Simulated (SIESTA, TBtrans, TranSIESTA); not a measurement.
# Transport through Cu chain with one bond drawn out by 0.3 Å, first of a series, part 2 of 5

Aim: the trend of the conductance over a series that starts from Cu chain with one bond drawn out by 0.3 Å. The current runs along the third cell vector; the first and last atoms are layers of the leads.

SIESTA 5.4.2, TranSIESTA 5.4.2 and TBtrans 5.4.2; PBEsol, numerical atomic orbitals (DZP), PseudoDojo norm-conserving files converted to PSML; Green functions with half-infinite leads (the session's first sound run).

So far. Step 2 (One principal layer of the lead): SIESTA lists orbital radii in bohr. The longest on the lead's atoms, 6.25 bohr, is 3.31 Å, so two such orbitals overlap up to 6.62 Å; the nearest atoms of layers two apart are 11.50 Å apart. The projectors of the pseudopotentials let the Hamiltonian reach a little farther than the overlap. Step 3 (Self-consistent junction, 0 V, case stretch 0.3 Å): The open region is not held to a fixed charge; it ends 0.0046 electron under neutrality, which is small.

In doubt: a PseudoDojo file used here is known to give poor structures and forces, which bears on pressures, cells, forces and phonons.

### 4. Transmission at zero bias, case stretch 0.3 Å

This step: PBEsol, numerical atomic orbitals (DZP), PseudoDojo norm-conserving files converted to PSML; open system by non-equilibrium Green functions (TBtrans 5.4.2).

T(E) comes from the Green function of the saved Hamiltonian with both leads attached, energy by energy.

Input file TBT.fdf:

```
TS.Voltage 0 eV
%block TBT.k
  1 0 0 0.0
  0 1 0 0.0
  0 0 1 0.0
%endblock TBT.k
%block TBT.Contour.line
  from -2.0125 eV to 2.0125 eV
  delta 0.025 eV
  method mid-rule
%endblock TBT.Contour.line
TBT.T.Bulk true
TBT.DOS.Gf true
TBT.T.Eig 3
TBT.Elecs.Eta 0.0001 eV
TBT.DOS.A true
TBT.Current.Orb true
%include DEV.fdf
```

Launch:

```sh
> OMP_NUM_THREADS=1 mpirun -n 4 tbtrans TBT.fdf > s0.tbt0.out
```

What it wrote:

```text
[set-up: chosen lines alone; mixer, timer, moment and ruler lines and repeats of a warning are left out throughout]
                           *  WELCOME TO TBtrans  *
reinit: Reading from file TBT.fdf
reinit: System Label: DEV
tbt: Number of transport k-points = 1
tbt: Electronic temperature (reference)             =  300.0000 K
tbt: No applied bias
tbt:           >> Electrodes <<
tbt: >> Left
tbt:   Chemical shift                               =    0.000000 eV
tbt:   Electronic temperature                       =  300.000000 K
tbt:   Electrode self-energy imaginary Eta          =  0.1000E-03 eV
tbt: >> Right
tbt:   Chemical shift                               =    0.000000 eV
tbt:   Electronic temperature                       =  300.000000 K
tbt:   Electrode self-energy imaginary Eta          =  0.1000E-03 eV
ts:              >> TBtrans contour <<
 Left principal cell is perfect!
 Right principal cell is perfect!
Region (4): [A]-device
  [ 5 -- 8 ]
  [ 1 -- 4 ]
  [ 5 -- 6 ]
  [ 9 -- 12 ]
  [ 7 -- 8 ]
Region (3): [TRI] device region
tbt: [memory] sum of electrode and sparse: 828.555 kB
tbt: Estimated file size of DEV.TBT.nc: 2.601 MB
[...]
Currents (ensure entire Fermi function window):
Left -> Right, V [V] / I [A]:  0.00000     V /  0.00000     A
Left -> Right, V [V] / P [W]:  0.00000     V /  0.00000     W
```

The job ended after 2.4 s (4 MPI ranks of Arm Neoverse V2, shared host; peak memory 0.18 GiB).

This step gave:

* transmission at the Fermi level: 0.9734
* open channels of the lead: 0.9996
* conductance: 1.716 G₀
* thermopower: 69.84 μV/K

One spin. Transmission against energy, zero at the Fermi level:

| energy (eV) | transmission |
| --- | --- |
| -2.0000 | 0.853 |
| -1.7500 | 0.884 |
| -1.5000 | 0.909 |
| -1.2500 | 1.20 |
| -1.0000 | 2.01 |
| -0.7500 | 2.73 |
| -0.5000 | 3.24 |
| -0.2500 | 3.62 |
| -0.1000 | 3.85 |
| 0.0000 | 0.973 |
| 0.2500 | 0.984 |
| 0.5000 | 0.988 |
| 0.7500 | 0.991 |
| 1.0000 | 0.993 |
| 1.2500 | 0.995 |
| 1.5000 | 0.997 |
| 1.7500 | 0.998 |
| 2.0000 | 0.999 |

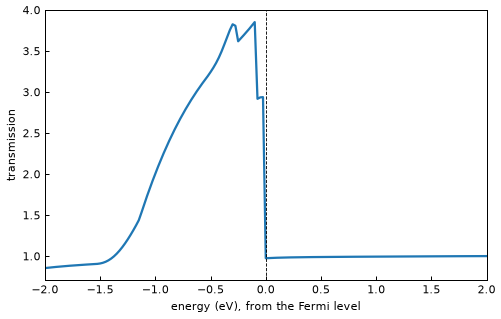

Transmission against energy.

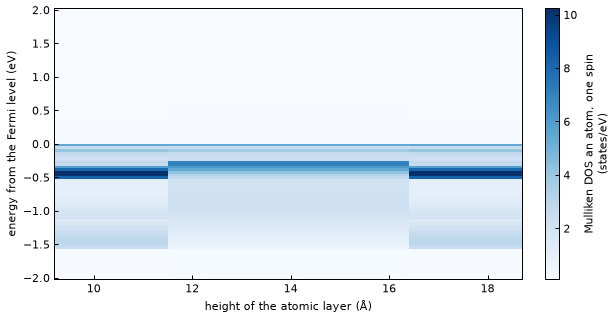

Mulliken DOS an atom, one spin over height of the atomic layer and energy from the Fermi level.

One spin. Table of open channels of the lead by energy, zero at the Fermi level:

| energy (eV) | open channels of the lead |
| --- | --- |
| -2.000 | 1.000 |
| -1.800 | 1.000 |
| -1.600 | 1.000 |
| -1.400 | 3.00 |
| -1.200 | 3.00 |
| -1.000 | 4.00 |
| -0.800 | 4.00 |
| -0.600 | 4.00 |
| -0.400 | 5.98 |
| -0.200 | 4.00 |
| 0.000 | 1.000 |
| 0.200 | 1.000 |
| 0.400 | 1.000 |
| 0.600 | 1.000 |
| 0.800 | 1.000 |
| 1.000 | 1.000 |
| 1.200 | 1.000 |
| 1.400 | 1.000 |
| 1.600 | 1.000 |
| 1.800 | 1.000 |
| 2.000 | 1.000 |

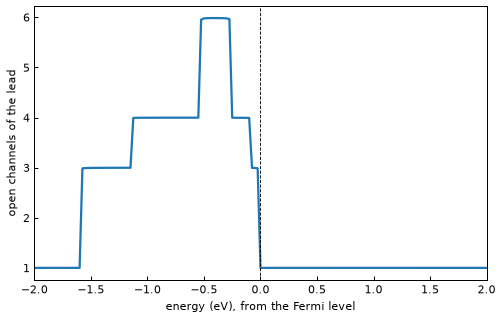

Open channels of the lead, plotted against energy.

Eigenchannel transmission against energy, zero at the Fermi level:

| energy (eV) | channel 1 | channel 2 | channel 3 |
| --- | --- | --- | --- |
| -2.000 | 0.853 | 5.2e-11 | 1.8e-13 |
| -1.500 | 0.906 | 0.00172 | 0.00172 |
| -1.000 | 0.959 | 0.420 | 0.420 |
| -0.500 | 0.979 | 0.800 | 0.800 |
| 0.000 | 0.973 | 1.4e-6 | 1.4e-6 |
| 0.500 | 0.988 | 3.5e-11 | 1.1e-11 |
| 1.000 | 0.993 | 3.4e-11 | 7.8e-13 |
| 1.500 | 0.997 | 3.3e-11 | 4.0e-13 |
| 2.000 | 0.999 | 3.2e-11 | 8.3e-13 |

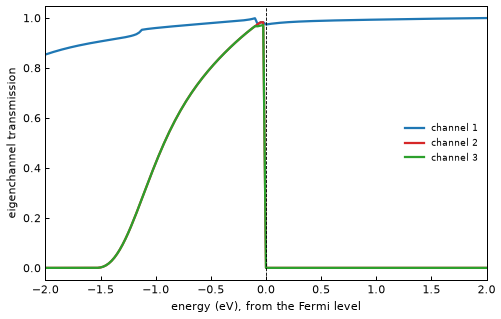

Eigenchannel transmission, plotted against energy.

The conductance is 1.72 G0. That is a thermal mean; T at the Fermi level itself gives 0.973 G0. By hand: With G0 = 2e²/h = 77.48 µS, G = 1.72 × 77.48 µS = 133 µS, a resistance of 7.52 kΩ.

### 5. The open system under bias, case stretch 0.3 Å

This step: PBEsol, numerical atomic orbitals (DZP), PseudoDojo norm-conserving files converted to PSML; open system by non-equilibrium Green functions (TranSIESTA 5.4.2).

The lower lead's level is set to +0.25 eV and the upper one's to -0.25 eV. The run starts from the density of the voltage before, since a large jump in bias often fails to converge.

Input file DEV.fdf:

```
SystemLabel DEV
NumberOfAtoms 12
NumberOfSpecies 1
%block ChemicalSpeciesLabel
  1 29 Cu
%endblock ChemicalSpeciesLabel
LatticeConstant 1.0 Ang
%block LatticeVectors
  9.000000 0.000000 0.000000
  0.000000 9.000000 0.000000
  0.000000 0.000000 27.900000
%endblock LatticeVectors
AtomicCoordinatesFormat Ang
%block AtomicCoordinatesAndAtomicSpecies
  4.500000 4.500000 1.150000 1
  4.500000 4.500000 3.450000 1
  4.500000 4.500000 5.750000 1
  4.500000 4.500000 8.050000 1
  4.500000 4.500000 10.350000 1
  4.500000 4.500000 12.650000 1
  4.500000 4.500000 15.250000 1
  4.500000 4.500000 17.550000 1
  4.500000 4.500000 19.850000 1
  4.500000 4.500000 22.150000 1
  4.500000 4.500000 24.450000 1
  4.500000 4.500000 26.750000 1
%endblock AtomicCoordinatesAndAtomicSpecies
XC.Functional GGA
XC.Authors PBEsol
PAO.BasisSize DZP
PAO.EnergyShift 0.01 Ry
PAO.SplitNorm 0.15
Mesh.Cutoff 300 Ry
ElectronicTemperature 300 K
Spin non-polarized
MaxSCFIterations 120
SCF.MustConverge true
SCF.DM.Tolerance 0.002
SCF.H.Tolerance 0.03 eV
TS.SCF.DM.Tolerance 0.0001
TS.SCF.H.Tolerance 3.675e-04 Ry
SCF.Mixer.Method Pulay
SCF.Mixer.Weight 0.1
SCF.Mixer.History 4
WriteMullikenPop 1
%block kgrid.MonkhorstPack
  1 0 0 0.0
  0 1 0 0.0
  0 0 6 0.0
%endblock kgrid.MonkhorstPack
%block TS.Elecs
  Left
  Right
%endblock TS.Elecs
%block TS.Elec.Left
  HS ELEC.TSHS
  DM-init bulk
  chemical-potential Left
  semi-inf-direction -A3
  electrode-position 1
  bulk true
  Eta 0.0001 eV
  Out-of-core true
  tbt.Out-of-core false
%endblock TS.Elec.Left
%block TS.Elec.Right
  HS ELEC.TSHS
  DM-init bulk
  chemical-potential Right
  semi-inf-direction +A3
  electrode-position end -1
  bulk true
  Eta 0.0001 eV
  Out-of-core true
  tbt.Out-of-core false
%endblock TS.Elec.Right
%block TS.ChemPots
  Left
  Right
%endblock TS.ChemPots
%block TS.ChemPot.Left
  mu V/2
  contour.eq
    begin
      C-Left
      T-Left
    end
%endblock TS.ChemPot.Left
%block TS.Contour.C-Left
  part circle
  from -130.0 eV + V/2 to -10 kT + V/2
  points 40
  method g-legendre
%endblock TS.Contour.C-Left
%block TS.Contour.T-Left
  part tail
  from prev to inf
  points 10
  method g-fermi
%endblock TS.Contour.T-Left
%block TS.ChemPot.Right
  mu -V/2
  contour.eq
    begin
      C-Right
      T-Right
    end
%endblock TS.ChemPot.Right
%block TS.Contour.C-Right
  part circle
  from -130.0 eV - V/2 to -10 kT - V/2
  points 40
  method g-legendre
%endblock TS.Contour.C-Right
%block TS.Contour.T-Right
  part tail
  from prev to inf
  points 10
  method g-fermi
%endblock TS.Contour.T-Right
TS.Elecs.Neglect.Principal true
TS.Contours.Eq.Pole 2.5 eV
%block TS.Contours.nEq
  neq
%endblock TS.Contours.nEq
%block TS.Contour.nEq.neq
  part line
  from -|V|/2 - 5 kT to |V|/2 + 5 kT
  delta 0.02 eV
  method mid-rule
%endblock TS.Contour.nEq.neq
SaveElectrostaticPotential true
DM.UseSaveDM true
SolutionMethod transiesta
TS.Voltage 0.5 eV
TS.SCF.dQ.Converge false
TS.Contours.nEq.Eta 0.005 eV
```

Launch:

```sh
> OMP_NUM_THREADS=1 mpirun -n 4 siesta DEV.fdf > s0.scf0.5.out
```

What it wrote:

```text
[set-up: chosen lines alone; mixer, timer, moment and ruler lines and repeats of a warning are left out throughout]
                           *  WELCOME TO SIESTA  *
reinit: Reading from file DEV.fdf
reinit: System Label: DEV
Semicore shell(s) with  8 electrons included in the valence for Cu
# WARNING: This information might be incomplete!
siesta: System type = chain
initatomlists: Number of atoms, orbitals, and projectors:     12   228   216
redata: Spin configuration                          = none
redata: Mesh Cutoff                                 =   300.0000 Ry
redata: Max. number of SCF Iter                     =      120
Total number of electrons:   228.000000
siesta: k-grid: Number of k-points = 4
ts: Voltage                                         =    0.5000 Volts
ts: Electronic temperature                          =  300.000000 K
ts: Solution method                                 =    BTD
ts:           >> Electrodes <<
ts: >> Left
ts:   Semi-infinite direction for electrode         = negative wrt. E3
ts:   Chemical shift                                =    0.250000 eV
ts:   Electronic temperature                        =  300.000000 K
ts:   Bulk H, S in electrode region                 =    T
ts: >> Right
ts:   Semi-infinite direction for electrode         = positive wrt. E3
ts:   Chemical shift                                =   -0.250000 eV
ts:   Electronic temperature                        =  300.000000 K
ts:   Bulk H, S in electrode region                 =    T
ts:            >> Residual contour <<
ts:    Number of poles                              =   16
ts:    Number of poles                              =   16
ts:          >> Equilibrium contour <<
ts:         >> non-Equilibrium contour <<
 Left principal cell is perfect!
 Right principal cell is perfect!
Attempting to read DM, EDM from TSDE file... Succeeded...
                     *  WELCOME TO TRANSIESTA  *
InitMesh: MESH = 96 x 96 x 300 = 2764800
InitMesh: Mesh cutoff (required, used) =   300.000   314.456 Ry
[...]
transiesta: Charge distribution, target =    228.00000
Total charge                  [Q]  :    227.99571
Device                        [D]  :     75.53651
Left                          [E1] :    75.54607
Left                 / device [C1] :     0.45657
Right                         [E2] :    75.54607
Right                / device [C2] :     0.45657
Other                         [O]  :      0.45393
Excess charge                [dQ]  : -4.29206E-03
ts-q:         D        E1        C1        E2        C2         dQ
ts-q:    75.724    75.546     0.477    75.546     0.387  0.135E+00
[...]
iscf     Eharris(eV)        E_KS(eV)     FreeEng(eV)     dDmax    Ef(eV) dHmax(eV)
ts-scf:    1   -73534.373708   -73534.671066   -73534.671066  0.102507 -4.197102  2.883733
ts-q:    75.217    75.546     0.448    75.546     0.407 -0.382E+00
ts-scf:    2   -73527.821525   -73531.959349   -73531.959349  0.173803 -4.197102  4.677988
ts-q:    75.651    75.546     0.461    75.546     0.428  0.857E-01
ts-scf:    3   -73537.075886   -73534.858805   -73534.858805  0.114318 -4.197102  1.370087
ts-q:    75.583    75.546     0.460    75.546     0.425  0.147E-01
ts-scf:    4   -73534.262503   -73534.570822   -73534.570822  0.020311 -4.197102  0.598875
ts-q:    75.508    75.546     0.457    75.546     0.438 -0.509E-01
ts-scf:    5   -73534.258133   -73534.432659   -73534.432659  0.014527 -4.197102  0.436513
ts-q:    75.550    75.546     0.458    75.546     0.439 -0.695E-02
ts-scf:    6   -73534.867000   -73534.649812   -73534.649812  0.011126 -4.197102  0.090076
ts-q:    75.547    75.546     0.458    75.546     0.439 -0.107E-01
ts-scf:    7   -73534.601601   -73534.626111   -73534.626111  0.002185 -4.197102  0.025108
ts-q:    75.549    75.546     0.457    75.546     0.439 -0.821E-02
ts-scf:    8   -73534.633141   -73534.629483   -73534.629483  0.001265 -4.197102  0.041947
ts-q:    75.549    75.546     0.457    75.546     0.439 -0.946E-02
ts-scf:    9   -73534.573136   -73534.601398   -73534.601398  0.002289 -4.197102  0.017389
ts-q:    75.549    75.546     0.456    75.546     0.439 -0.981E-02
ts-scf:   10   -73534.591857   -73534.596644   -73534.596644  0.000835 -4.197102  0.011164
ts-q:    75.548    75.546     0.456    75.546     0.439 -0.987E-02
ts-scf:   11   -73534.596874   -73534.596770   -73534.596770  0.000223 -4.197102  0.009115
ts-q:    75.548    75.546     0.456    75.546     0.439 -0.100E-01
ts-scf:   12   -73534.594765   -73534.595778   -73534.595778  0.000587 -4.197102  0.004689
ts-q:    75.548    75.546     0.456    75.546     0.439 -0.101E-01
ts-scf:   13   -73534.600303   -73534.598045   -73534.598045  0.000447 -4.197102  0.002777
ts-q:    75.548    75.546     0.456    75.546     0.439 -0.101E-01
ts-scf:   14   -73534.602789   -73534.600413   -73534.600413  0.000137 -4.197102  0.001679
ts-q:    75.548    75.546     0.456    75.546     0.439 -0.101E-01
ts-scf:   15   -73534.600868   -73534.600644   -73534.600644  0.000046 -4.197102  0.001135
SCF Convergence by DM+H criterion
max |DM_out - DM_in|         :     0.0000460801
max |H_out - H_in|      (eV) :     0.0011352568
     Q(TS) - Q(dev)          :    -0.0101079853
SCF cycle converged after 15 iterations
[...]
siesta: E_KS(eV) =           -61807.7789
[...]
Max    0.887387    constrained
[...]
Max    0.841256    constrained
[...]
transiesta: Charge distribution, target =    228.00000
Total charge                  [Q]  :    227.98989
Device                        [D]  :     75.54805
Left                          [E1] :    75.54607
Left                 / device [C1] :     0.45634
Right                         [E2] :    75.54607
Right                / device [C2] :     0.43943
Other                         [O]  :      0.45393
Excess charge                [dQ]  : -1.01080E-02
[...]
siesta: Final energy (eV):
siesta:  Band Struct. =   -8568.386542
siesta:       Kinetic =   28581.428275
siesta:       Hartree =   51881.744695
siesta:         Edftu =       0.000000
siesta:       Eso     =       0.000000
siesta:    Ext. field =       0.000000
siesta:         Exch. =   -7141.690712
siesta:         Corr. =    -404.093472
siesta:     Bulk bias =       0.000000
siesta:   Exch.-corr. =   -7545.784184
siesta:  Ion-electron = -133080.821914
siesta:       Ion-ion =   -1644.345736
siesta:       Ekinion =       0.000000
siesta: D3 dispersion =       0.000000
siesta:         Total =  -61807.778864
ts:         E-dN  =      16.653494
ts:     Band Stru =   -2844.975313
ts:       Kinetic =    9534.991305
ts:      Ion-elec = -125761.206724
ts:         Total =  -73534.600644
siesta:         Fermi =      -4.197102
siesta: Atomic forces (eV/Ang):
siesta:      1   -0.000000   -0.000000   -0.178905
siesta:      2   -0.000000   -0.000000   -0.012016
siesta:      3   -0.000000   -0.000000    0.213061
siesta:      4   -0.000000   -0.000000    0.191198
siesta:      5   -0.000000   -0.000000   -0.380421
siesta:      6   -0.000000   -0.000000    0.302690
siesta:      7   -0.000000   -0.000000   -0.295421
siesta:      8   -0.000000   -0.000000   -0.841256
siesta:      9   -0.000000   -0.000000    0.887387
siesta:     10   -0.000000   -0.000000    0.070366
siesta:     11   -0.000000   -0.000000    0.024605
siesta:     12   -0.000000   -0.000000   -0.167040
siesta: ----------------------------------------
siesta:    Tot   -0.000000   -0.000000   -0.185753
[...]
WARNING: BASIS_ENTHALPY and BASIS_HARRIS_ENTHALPY files are deprecated. They will be removed in future releases.
[...]
Mulliken Atomic Populations:
Atom #   charge [q] valence [e]  Species
     1    -0.000000   19.000000  Cu
     2     0.000000   19.000000  Cu
     3    -0.001272   19.001272  Cu
     4     0.000067   18.999933  Cu
     5    -0.032056   19.032056  Cu
     6     0.029341   18.970659  Cu
     7     0.060043   18.939957  Cu
     8    -0.053267   19.053267  Cu
     9     0.006516   18.993484  Cu
    10     0.000736   18.999264  Cu
    11    -0.000000   19.000000  Cu
    12     0.000000   19.000000  Cu
--------------------
 Total     0.010108
[...]
dhscf: Vacuum level (max, mean) =    0.342079    0.069612 eV
[...]
Job completed
Job completed
```

The job ended after 11 s (4 MPI ranks; peak memory 0.96 GiB).

This step gave:

```yaml
excess_charge_of_the_open_region: -0.0101 e
```

The potential energy less that at 0 V, bias 0.5 V oscillates, so the rows of the table below give means over windows of 2.5 Å about each position, cut where the curve ends. Its maxima inside the range that stand out by 2 % of the span (Å: eV): 8.4: 0.213, 12.3: 0.121, 12.9: 0.103, 17.2: 0.0507, 22.4: -0.214. Its minima: 6.5: 0.192, 10.4: 0.0874, 12.6: 0.0898, 15.3: -0.0829, 19.4: -0.274.

Electrostatic, mean over the points within 1.5 Å of the atoms' projections. Table of potential energy less that at 0 V, bias 0.5 V by z; means over each step:

| z (Å) | potential energy less that at 0 V, bias 0.5 V (eV) |
| --- | --- |
| 0.0 | 0.244 |
| 2.5 | 0.224 |
| 5.0 | 0.200 |
| 7.5 | 0.201 |
| 10.0 | 0.143 |
| 12.5 | 0.0944 |
| 15.0 | -0.0188 |
| 17.5 | -0.0351 |
| 20.0 | -0.249 |
| 22.5 | -0.216 |
| 25.0 | -0.226 |
| 27.5 | -0.244 |

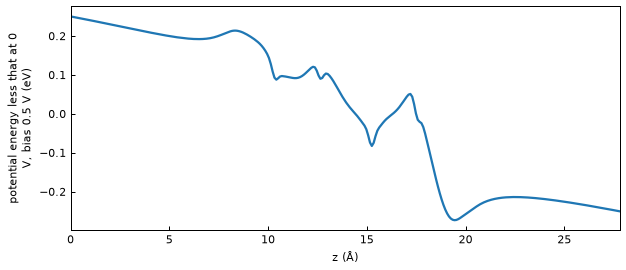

Potential energy less that at 0 V, bias 0.5 V against z.

The open region is not held to a fixed charge; it ends 0.010 electron under neutrality, which is small. Over a third of the bias falls in the electrode layers or within 2 Å of them; a longer scattering region was not tried.

### 6. Transmission and current under bias, case stretch 0.3 Å

This step: PBEsol, numerical atomic orbitals (DZP), PseudoDojo norm-conserving files converted to PSML; open system by non-equilibrium Green functions (TBtrans 5.4.2).

The transmission is formed anew from the Hamiltonian under bias, and the current is its integral weighted by the difference of the leads' Fermi functions.

TBT.fdf, as its differences from that of step 4:

```diff
@@ -1,2 +1,2 @@
-TS.Voltage 0 eV
+TS.Voltage 0.5 eV
 %block TBT.k
```

Launch:

```sh
> OMP_NUM_THREADS=1 mpirun -n 4 tbtrans TBT.fdf > s0.tbt0.5.out
```

What it wrote:

```text
[set-up: chosen lines alone; mixer, timer, moment and ruler lines and repeats of a warning are left out throughout]
                           *  WELCOME TO TBtrans  *
reinit: Reading from file TBT.fdf
reinit: System Label: DEV
tbt: Number of transport k-points = 1
tbt: Electronic temperature (reference)             =  300.0000 K
tbt: Voltage                                        =    0.5000 Volts
tbt:           >> Electrodes <<
tbt: >> Left
tbt:   Chemical shift                               =    0.250000 eV
tbt:   Electronic temperature                       =  300.000000 K
tbt:   Electrode self-energy imaginary Eta          =  0.1000E-03 eV
tbt: >> Right
tbt:   Chemical shift                               =   -0.250000 eV
tbt:   Electronic temperature                       =  300.000000 K
tbt:   Electrode self-energy imaginary Eta          =  0.1000E-03 eV
ts:              >> TBtrans contour <<
 Left principal cell is perfect!
 Right principal cell is perfect!
Region (4): [A]-device
  [ 5 -- 8 ]
  [ 1 -- 4 ]
  [ 5 -- 6 ]
  [ 9 -- 12 ]
  [ 7 -- 8 ]
Region (3): [TRI] device region
tbt: [memory] sum of electrode and sparse: 828.555 kB
tbt: Estimated file size of DEV.TBT.nc: 2.601 MB
[...]
Currents (ensure entire Fermi function window):
Left -> Right, V [V] / I [A]: 0.500000     V / 0.186996E-04 A
Left -> Right, V [V] / P [W]: 0.500000     V / -.469965E-05 W
```

Wall time 2.4 s (4 MPI ranks); peak memory 0.19 GiB.

Numbers from this step:

| Quantity | Value |
| --- | --- |
| transmission at the Fermi level | 0.9589 |
| current | 3.74e-5 A, both spins |

One spin; bias 0.5 V. Transmission against energy, zero at the mean Fermi level:

| energy (eV) | transmission |
| --- | --- |
| -2.0000 | 0.875 |
| -1.7500 | 0.902 |
| -1.5000 | 0.910 |
| -1.2500 | 0.966 |
| -1.0000 | 1.62 |
| -0.7500 | 2.26 |
| -0.5000 | 2.44 |
| -0.4250 | 2.48 |
| -0.2500 | 0.877 |
| 0.0000 | 0.959 |
| 0.2500 | 0.980 |
| 0.5000 | 0.987 |
| 0.7500 | 0.990 |
| 1.0000 | 0.991 |
| 1.2500 | 0.993 |
| 1.5000 | 0.995 |
| 1.7500 | 0.997 |
| 2.0000 | 0.998 |

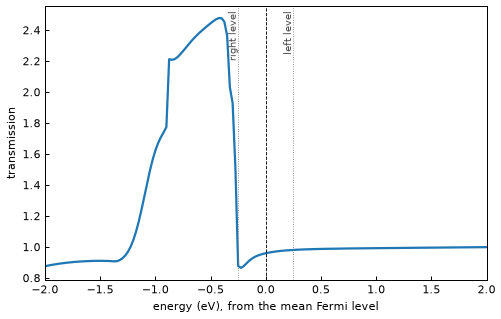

Transmission, plotted against energy.

The current is 37.4 μA for both spins, so I/V is 0.965 G0. TBtrans prints one spin, half of that. By hand: Landauer's sum over the window from -0.25 to 0.25 eV: T at five even points is 0.877, 0.924, 0.959, 0.973, 0.980, Simpson's rule gives a mean of 0.947, and I ≈ 77.48 µS × 0.947 × 0.5 V = 36.7 μA, with sharp Fermi edges.

[end of part 2 of 5]

[Logs are printed without paths, hosts, clocks, repeated set-up lines and the standing remarks that a program may print on its own settings, such as how far it seeks lower states.]

[Hosts, paths, dates, database ids (printed as entryN), source tags and the programs' standing remarks are cut or masked in the printed files.]

[The hand estimate by Mott's formula is printed only where it lies within 25 % of the full integral.]
